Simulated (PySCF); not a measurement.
**Atomic calculation, with input and output: Zr²⁺**

Zr²⁺, configuration 1s2 2s2 2p6 3s2 3p6 3d10 4s2 4p6 4d1 5p1, multiplicity 3. Computed at this level: unrestricted PBE0, aug-cc-pVTZ-DK, spin-free X2C-1e, Gaussian nucleus (PySCF).

### Log (extracts)
```
damping factor = 0
level_shift factor = 0
DIIS = <class 'pyscf.scf.diis.CDIIS'>
diis_start_cycle = 1
diis_space = 10
diis_damp = 0
SCF conv_tol = 1e-09
SCF conv_tol_grad = None
number electrons alpha = 20  beta = 18
XC functionals = PBE0
    C. Adamo and V. Barone.,  J. Chem. Phys. 110, 6158 (1999)
    M. Ernzerhof and G. E. Scuseria.,  J. Chem. Phys. 110, 5029 (1999)
cycle= 1 E= -3596.86674528774  delta_E= -0.00593  |g|= 0.0238  |ddm|= 0.854
cycle= 2 E= -3596.86686247435  delta_E= -0.000117  |g|= 0.00464  |ddm|= 0.262
cycle= 3 E= -3596.86686661751  delta_E= -4.14e-06  |g|= 0.000644  |ddm|= 0.0449
cycle= 4 E= -3596.86686693193  delta_E= -3.14e-07  |g|= 0.000191  |ddm|= 0.0163
cycle= 5 E= -3596.86686694889  delta_E= -1.7e-08  |g|= 1.07e-05  |ddm|= 0.00343
cycle= 6 E= -3596.86686694905  delta_E= -1.58e-10  |g|= 5.72e-07  |ddm|= 0.000124
converged SCF energy = -3596.86686694905  <S^2> = 2.0007942  2S+1 = 3.0005294
```

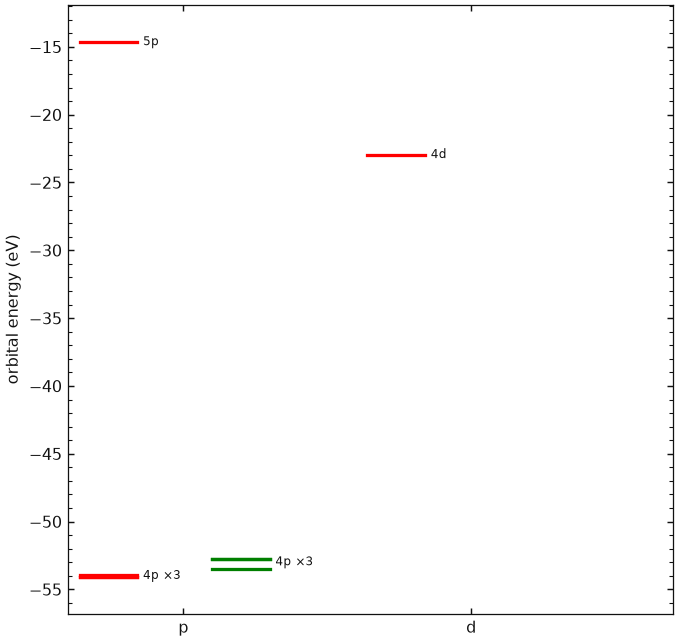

*Orbital energies of the mean field, from the top down to −54.1 eV, by angular momentum, α spin at the left of each column and β at the right; ×n counts the orbitals under one label. Empty levels that the record names by l alone aren't drawn.*

The highest filled orbital is 5p α at −14.7 eV, the lowest empty one d α at −19.6 eV.

### The input
```python
from pyscf import gto, scf, dft, mp, cc
import basis_set_exchange as bse
mol = gto.M(atom="Zr 0 0 0", charge=2, spin=2, symmetry="D2h",
            basis=gto.basis.parse(bse.get_basis("aug-cc-pVTZ-DK", elements=["Zr"], fmt="nwchem")),
            nucmod="G")
mf = dft.UKS(mol, xc="PBE0").sfx2c1e()
mf.irrep_nelec = {'Ag': (6, 6), 'B1g': (2, 1), 'B2g': (1, 1), 'B3g': (1, 1), 'B1u': (4, 3), 'B2u': (3, 3), 'B3u': (3, 3)}
mf.kernel()
```

The script is an equivalent of what the driver set up; the driver started from orbitals of its own, so the log can be shorter than this script's would be, and it computed the properties (radii, ⟨L²⟩, response) afterwards. It held the occupations shell by shell, which the script's counts by irreducible representation don't always enforce.

### Results in brief

- outcome: converged
- total energy: −3596.8669 hartree
- ⟨S²⟩: 2.001
- ⟨L²⟩: 8.02
- SCF iterations: 6
- hardware: 1 CPU thread, shared host
- CPU time: 4.6 s (integrals apart)

### Remarks

The driver held the occupations shell by shell, and empty d and s levels lie below the filled 5p. This is not the ground configuration of the species. ⟨L²⟩ departs from that of the intended term, so the determinant mixes terms.
